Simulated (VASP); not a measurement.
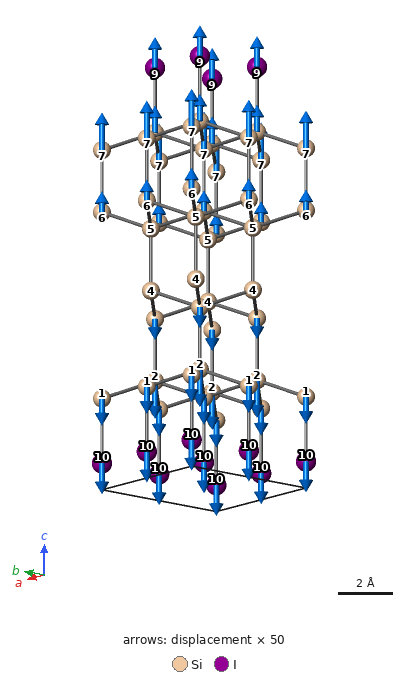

A relaxation of a slab of composition Si$_{4}$I. The starting structure is drawn; blue arrows show the displacements, magnified 50 times.

The picture is a ball-and-stick view of the 2 × 2 repeat of the cell, outlined in the plane, without the vacuum, seen from a free direction.

The run lets the atoms move in a fixed cell.

Level of theory: Kohn-Sham DFT of a periodic cell, PBE, VASP PAW PBE potentials, recommended in VASP.

Input
```
SYSTEM = Si4I
PREC = Accurate
ENCUT = 520
EDIFF = 1E-6
ISMEAR = 0
SIGMA = 0.03
LREAL = .False.
LASPH = .True.
NELM = 120
ALGO = Normal
ISIF = 2
LWAVE = .False.
LCHARG = .False.
LDIPOL = .True.
IDIPOL = 3
DIPOL = 0.5 0.5 0.500
GGA = PE
IBRION = 2
NSW = 90
EDIFFG = -0.01
KPAR = 4
```

Launched with:
```bash
cat potpaw_PBE.64/Si/POTCAR potpaw_PBE.64/I/POTCAR > POTCAR
mpirun -np 4 vasp_std > vasp.out
```

Question: Describe the change and its energy.

Answer: The energy falls by 3.7 meV per cell of the calculation in 10 geometry steps. Largest force component: 0.16 eV/Å at the start, 0.0064 eV/Å at the end. The largest moves relative to the layer's centre, 0.029 Å, are those of Si atoms. Largest moves by element: Si 0.029 Å, I 0.023 Å. The cell stays as it was. Among the contacts that change: Si–Si 2.356 → 2.365 Å.

The PBE relaxation behind this (10 atoms in its input) took 4.6 min (wall time) on 4 MPI ranks of Intel Xeon Platinum 8488C (Sapphire Rapids). The host was shared with other jobs.
